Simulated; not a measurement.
# Run report: Si₂O₂, single-point calculation

- system: Si₂O₂, SMILES O=[Si].O=[Si]
- method: wB97X/6-31G*, RKS

The geometry comes from this level: GFN2-xTB.

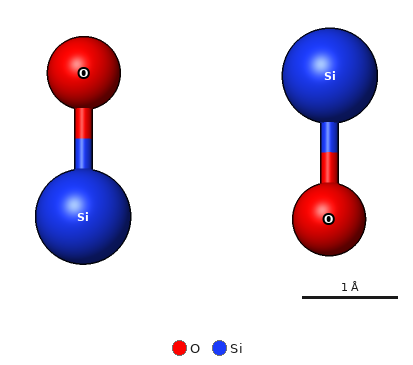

Figure 1. The structure as given in the input (ball-and-stick view, seen on its broad side).

Summary

```tsv
quantity	value
outcome	converged
total energy	−729.354841 hartree
basis functions	68
SCF solution under orbital rotations	stable
hardware	1 thread of Intel Xeon @ 2.70GHz, 189 GiB of memory available, shared host
wall time	5.7 s
peak memory	0.16 GiB
```

Input file
```yaml
crystal:
  periodic: [false, false, false]
  atoms:
    - symbol: O
      position_ang: [0.805430, -0.656840, 1.087850]
    - symbol: Si
      position_ang: [1.060740, 0.792760, 0.722620]
    - symbol: O
      position_ang: [-0.804980, 0.656780, -1.087840]
    - symbol: Si
      position_ang: [-1.061180, -0.792700, -0.722620]
basis:
  gaussian:
    orbitals: "6-31G*"
hamiltonian:
  xc: {name: wB97X}
```

Launch command:
```bash
dft run in.yaml --threads 1 --pin off --max-ram 2610MiB --events-out events.jsonl --progress --plain --runs-dir runs
```

Log
```
Functional definition: wB97X
  name "wB97X"
  parameter omega = 0.3/bohr
  parameter cx = 0.157706
  parameter cx1 = 0.726479
  parameter cx2 = 1.04760
  parameter cx3 = -5.70635
  parameter cx4 = 13.2794
  parameter css1 = -4.33879
  parameter css2 = 18.2308
  parameter css3 = -31.7430
  parameter css4 = 17.2901
  parameter cos1 = 2.37031
  parameter cos2 = -11.3995
  parameter cos3 = 6.58405
  parameter cos4 = -3.78132
  exchange = spin_sum(e_x_unif_sr(omega)*poly(b97_u_x, 1 - cx, cx1, cx2, cx3, cx4)) + cx*exact_x_sr(omega)
      + exact_x_lr(omega)
  correlation = spin_sum(e_c_pw_same_spin*poly(b97_u_same, 1, css1, css2, css3, css4))
      + integral(e_c_pw_opposite_spin*poly(b97_u_opposite, 1, cos1, cos2, cos3, cos4))
584 factors; integrals over basis functions are off by at most 7.2e-4 eV
170 factors; integrals over basis functions are off by at most 4.8e-6 eV
mean field evaluation 1: about -19834.8905 eV, gradient 7.8e1 eV
mean field evaluation 2: about -19815.4649 eV, gradient 1.3e2 eV
mean field evaluation 4: about -19846.6719 eV, gradient 7.5e-1 eV
mean field evaluation 8: about -19846.7563 eV, gradient 8.0e-2 eV
mean field evaluation 16: about -19846.7563 eV, gradient 7.3e-5 eV
mean field -19846.75631165 eV, -729.3548418386 hartree, gradient 7.2e-5 eV, S^2 0.000000; 0 other end points of the search recorded, 0 dependent functions left out
reference -19846.75628460 eV, -729.3548408445 hartree; 22, 22 occupied and 46, 46 virtual orbitals, 584 factors
Total energy: -19846.75628460 eV, -729.3548408445 hartree
```
